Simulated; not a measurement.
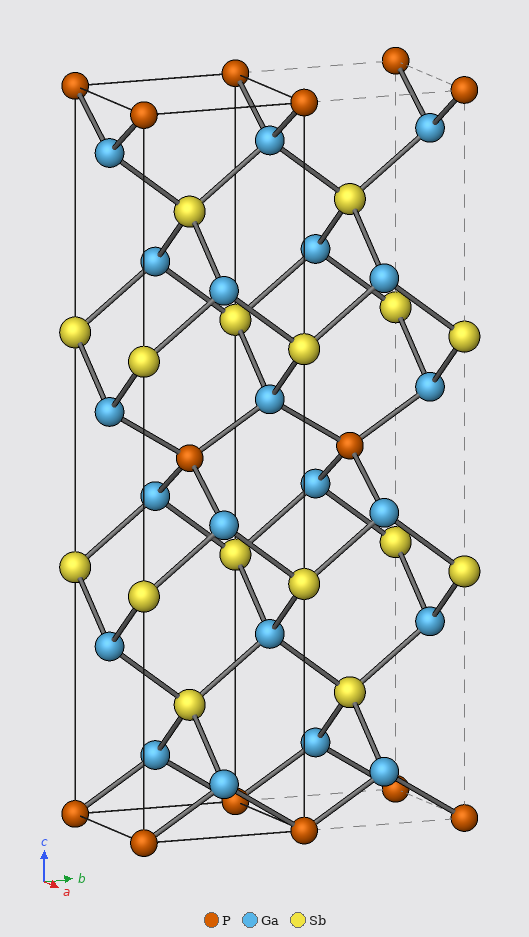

We look at a ball-and-stick model of the crystal slightly off an axis. Shown are 1×2×1 repeats of the conventional unit cell, one of them outlined in solid lines.

Ga₃Sb₂P, space group I-4m2 (No. 119), a = 4.18 Å, b = 4.18 Å, c = 17.73 Å, α = 90.00°, β = 90.00°, γ = 90.00°.

Calculation details: difference of finished runs, DFT, PBE, plane waves, PAW; a basis cut at 420 eV.

**Predict the gap.**

A semiconductor at this level, with a gap of 0.09 eV.

Its origin is a structure type filled with these elements by a generator (whether the compound takes this form wasn't checked). Earlier steps of the study may have refined or changed the cell and positions. It went into a calculation with the program.
